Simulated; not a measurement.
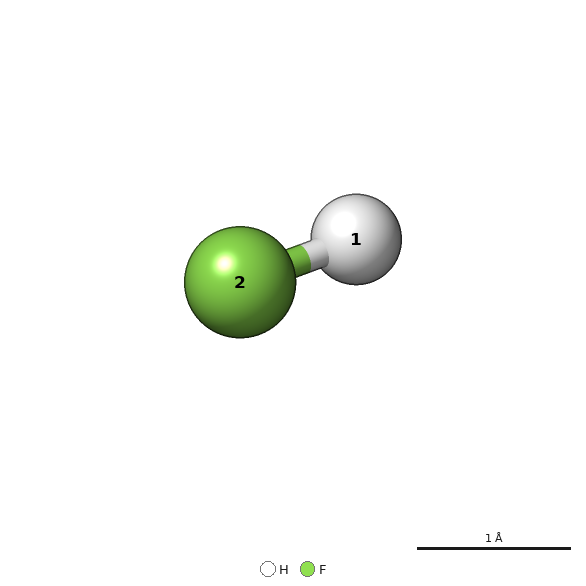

Atoms carry their numbers in the input. Computed geometry: PBE0-D4/def2-TZVP optimisation.

Give the bond lengths.

| bond | length (Å) |
| --- | --- |
| H1–F2 | 0.920 |

Time and hardware: the PBE0-D4/def2-TZVP relaxation behind this (2 atoms in its input) took 0.5 s of wall time on 4 threads (processor not recorded). The program was a development build.
